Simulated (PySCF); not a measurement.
**CH₃P: single-point calculation**

The run: single-point calculation of CH₃P (phosphethene). Method and program: wB97X-V/STO-3G, RKS (PySCF 2.14.0).

A bond length was changed on purpose from its optimised value.

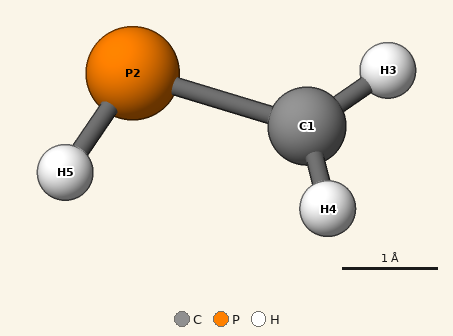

**Figure 1.** The input geometry (ball-and-stick view, seen at an oblique angle; atoms are numbered from 1 in the order of the input). Bond lengths as drawn: C–H 1.08 Å, C–P 2.00 Å and H–P 1.41 Å.

## The input (job.py)
```python
from pyscf import gto, dft

mol = gto.Mole()
mol.atom = '''
C   -0.407649  -0.746745  -0.005044
P    0.745240   0.776720   0.571430
H   -0.511609  -1.609405   0.633096
H   -0.953009  -0.780705  -0.932904
H    0.550550   1.598360  -0.554830
'''
mol.max_memory = 1860
mol.verbose = 3
mol.basis = 'sto-3g'
mol.build()

myscf = dft.RKS(mol)
myscf.xc = 'wb97x-v'
myscf.grids.level = 5
myscf.conv_tol = 1e-10
myscf.nlcgrids.level = 1
myscf.kernel()
if not myscf.converged:
    myscf = myscf.newton().run(myscf.mo_coeff, myscf.mo_occ)

energy = myscf.e_tot
print('E = %.10f Eh' % energy)
```

Run on 1 thread of Arm Neoverse V1, 24 GiB of memory available, shared host.

Command:
```bash
OMP_NUM_THREADS=1 python job.py
```

## What the program printed
```
converged SCF energy = -376.729395084163
E = -376.7293950842 Eh
```

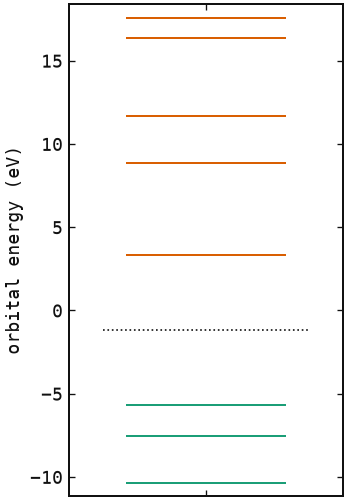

**Figure 2.** Orbital energies near the frontier; the dotted line parts filled from empty levels, and levels within 0.02 eV of each other stand side by side. Highest filled −5.65 eV, lowest empty 3.31 eV, 8.96 eV apart.

## Summary

- outcome: converged
- total energy: −376.729395 hartree
- basis functions: 17
- HOMO: −5.65 eV
- LUMO: 3.31 eV
- dipole moment: 0.46 D
- wall time: 16 s
- peak memory: 0.19 GiB
